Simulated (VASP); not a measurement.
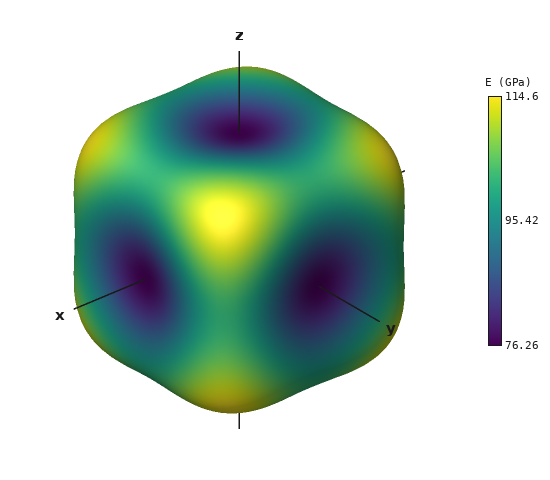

Young's modulus as a surface whose radius and colour give its value in each direction for BeTe, space group F-43m (No. 216) (cell built by us, not taken from a database).

The cell shown is the relaxed one, at which the result was read.

Over all directions E runs from 76 to 115 GPa, a ratio of 1.50. E is 76 GPa along x, y and z alike, and 115 GPa along the body diagonal x + y + z. The Hill averages are K = 56 GPa and G = 40 GPa; K/G = 1.40.

Calculation (VASP 6.6.1): plane-wave DFT, no spin polarisation; elastic constants in Voigt order on the axes of the given cell. Level: PBE.

```json
{"setting": "k mesh", "value": "7×7×7"}
{"setting": "occupations", "value": "Gaussian"}
{"setting": "smearing width", "value": "0.03 eV"}
{"setting": "potentials", "value": "VASP PAW PBE potentials, recommended"}
{"setting": "wave cutoff", "value": "520 eV"}
{"setting": "read at", "value": "relaxed atoms"}
```

Structure:
```xyz
2
Lattice="0.0000 2.8343 2.8343 2.8343 0.0000 2.8343 2.8343 2.8343 0.0000" Properties=species:S:1:pos:R:3 pbc="T T T"
Be    0.0000    0.0000    0.0000
Te    4.2514    4.2514    4.2514
```

The PBE elastic-constant run behind this (2 atoms in its input) took 90 s (wall time) on 4 MPI ranks of Intel Xeon Platinum 8488C (Sapphire Rapids). Launch command: `mpirun -np 4 vasp_std > vasp.out`. The host was shared with other jobs.
